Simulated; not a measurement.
CdHg3O4 (8 atoms in the cell), run with an electronic-structure code.

```
crystal:
  lattice:
    - [4.8373627624, 0.0, 0.0]
    - [0.0, 4.8373627624, 0.0]
    - [0.0, 0.0, 4.8373627624]
  atoms:
    - { symbol: Cd, position: [0.0, 0.0, 0.0] }
    - { symbol: Hg, position: [0.5, 0.0, 0.5] }
    - { symbol: Hg, position: [0.5, 0.5, 0.0] }
    - { symbol: Hg, position: [0.0, 0.5, 0.5] }
    - { symbol: O, position: [0.0, 0.5, 0.0] }
    - { symbol: O, position: [0.5, 0.5, 0.5] }
    - { symbol: O, position: [0.0, 0.0, 0.5] }
    - { symbol: O, position: [0.5, 0.0, 0.0] }
basis:
  ecutwfc: 420
kpoints:
  mp_grid: { grid: [8, 8, 8] }
hamiltonian:
  xc: pbe
scf:
  occupations: { method: gaussian, width: 0.1 }
  max_iter: 5
output:
  forces: true
  eigenvalues: true
  stress: true
```

Run as:
```bash
dft run input.yaml --threads 1 --pin off --max-ram 2560MiB --backend cpu --events-out ev --progress --plain --runs-dir out
```

Will this run converge, and how?

Answer. Not converged after 5 iterations. The residual is still falling at the last step (down to 8 × 10⁻⁶). From the first spectrum the program read the system as a metal and chose the Kerker preconditioner. The input holds a fault, too few SCF iterations: scf.max_iter set to 5.

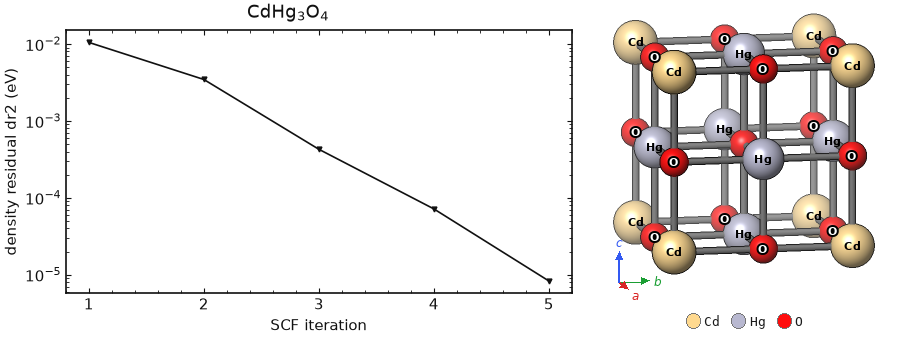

Beside the plot: the structure in its conventional cell.

SCF iterations of a calculation: density residual dr2. The starting density is a sum of atomic densities corrected by a trained network.

Timing: the run behind this (8 atoms in its input) lasted 23 s of wall time on one thread of Intel Xeon at 2.5 GHz (Skylake/Cascade Lake), with a peak memory of 0.48 GiB. The host was shared, and the program was a development build.
